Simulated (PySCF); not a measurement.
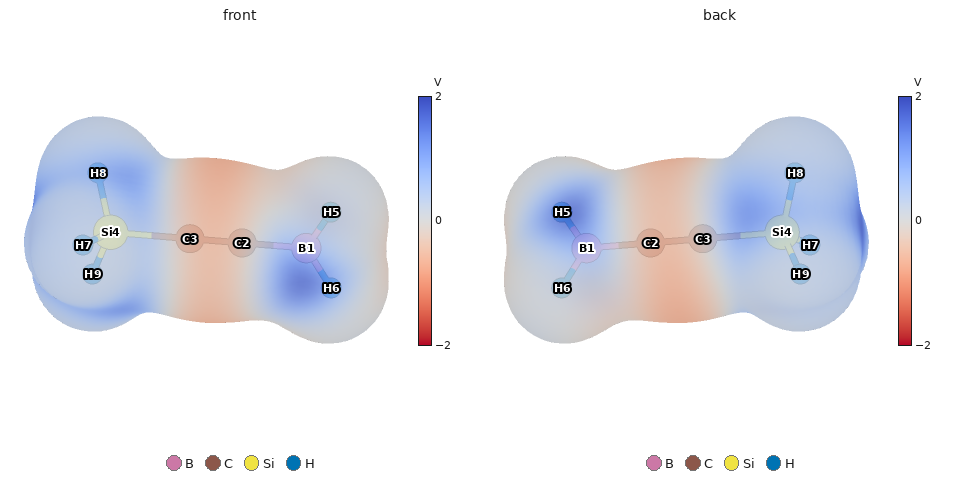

The picture shows: C2H5BSi (SMILES BC#C[SiH3]). The molecular electrostatic potential painted on the density surface at 0.002 e/bohr³, seen from the front and from behind; red is negative and blue positive.

Geometry: GFN2-xTB.

The calculation used PBE0/pcSseg-1, SCF density, gas phase, non-relativistic (PySCF).

```yaml
atoms:
  - { symbol: B, position_ang: [2.5034, 0.2516, 0.1251] }
  - { symbol: C, position_ang: [1.0183, 0.1005, 0.0451] }
  - { symbol: C, position_ang: [-0.1908, -0.0207, -0.0174] }
  - { symbol: Si, position_ang: [-2.0272, -0.2044, -0.1088] }
  - { symbol: H, position_ang: [2.9606, 1.2674, 0.4840] }
  - { symbol: H, position_ang: [3.1932, -0.6462, -0.1711] }
  - { symbol: H, position_ang: [-2.5296, -0.2972, 1.2644] }
  - { symbol: H, position_ang: [-2.5709, 0.9765, -0.7849] }
  - { symbol: H, position_ang: [-2.3436, -1.4215, -0.8614] }
```

Which sites attract a positive test charge, and which a negative one?

Answer. A positive charge is drawn to the negative regions and a negative charge to the positive ones. The most negative region (about −0.7 V, or −16 kcal/mol for a unit charge) lies over C2 and C3, the most positive (about +1.6 V, or +37 kcal/mol for a unit charge) over B1 and Si4.

Timing: the PBE0/pcSseg-1 NMR shielding run behind this (9 atoms in its input) needed 15 s of wall time on one thread of Arm Neoverse N1, with a peak memory of 0.43 GiB. The host was shared with other jobs.
